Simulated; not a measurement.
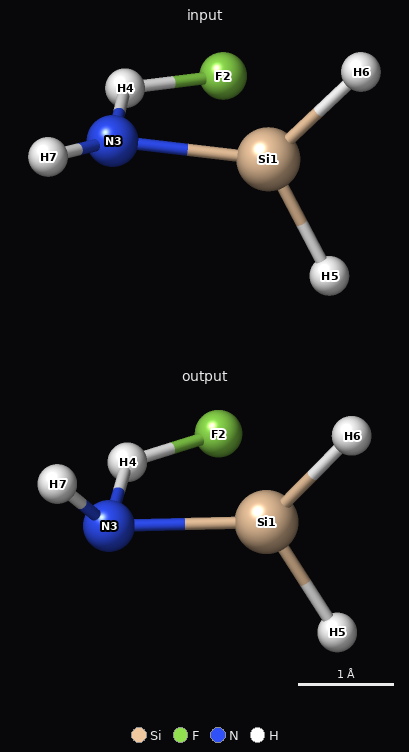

The structure of SiNH$_{4}$F before (top) and after (bottom) a constrained relaxation, at one scale.

Style: ball-and-stick. Shown from a free direction.

The reaction that was planned forms F2–H4 and breaks Si1–F2, N3–H4 (atoms numbered from 1 in input order).

Level of theory: RKS PBE0-D4/def2-SVP. Settings: held fixed: the distance between atoms 2 (F) and 4 (H), the distance between atoms 1 (Si) and 2 (F), the distance between atoms 3 (N) and 4 (H), counting from 1; force threshold 0.08 eV/Å; at most 120 steps.

### What changed between the two?

The largest move after the best rigid fit is that of H7, 0.37 Å. By element the largest moves are H 0.37 Å, N 0.26 Å, F 0.06 Å, Si 0.05 Å. Among the contacts that change: Si1–H6 1.459 → 1.491 Å, Si1–H5 1.458 → 1.481 Å, N3–H7 1.002 → 1.014 Å, Si1–N3 1.653 → 1.663 Å. Among the angles between lasting bonds that change: H4–N3–H7 141.6° → 118.5°, Si1–N3–H7 133.7° → 124.9°, Si1–N3–H4 84.4° → 77.6°. The optimiser took 9 steps. The run took about 15 core-seconds on a shared host.
